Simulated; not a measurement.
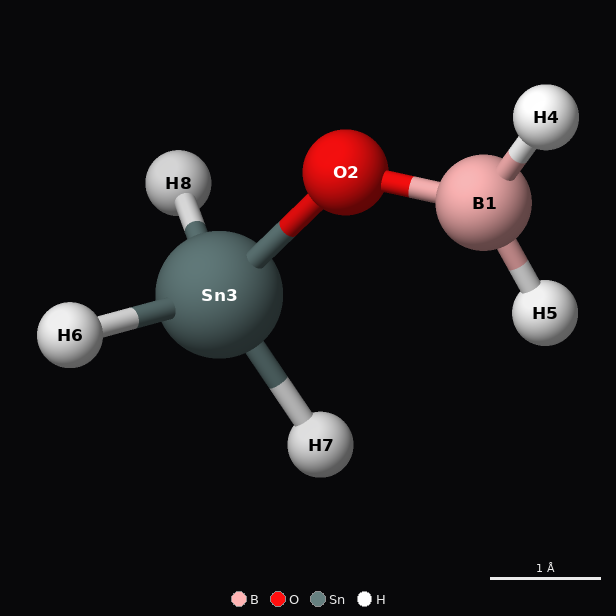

Atoms carry their numbers in the input. The geometry was computed by an optimisation with PBE0-D4/def2-TZVP. No frequency run is at hand to confirm it as a minimum.

Estimate the angles O2–B1–H4, O2–B1–H5, H4–B1–H5, B1–O2–Sn3, O2–Sn3–H7, O2–Sn3–H6, H6–Sn3–H8, H6–Sn3–H7.

```
    angle  degrees
 O2–B1–H4    118.2
 O2–B1–H5    121.2
 H4–B1–H5    120.5
B1–O2–Sn3    126.1
O2–Sn3–H7    106.6
O2–Sn3–H6    104.5
H6–Sn3–H8    112.8
H6–Sn3–H7    113.6
```

Time and hardware: the PBE0-D4/def2-TZVP relaxation behind this (8 atoms in its input) took 32 s (wall time) on 2 threads of Arm Neoverse V1. The host was shared, so the time is rough. The program was a development build.
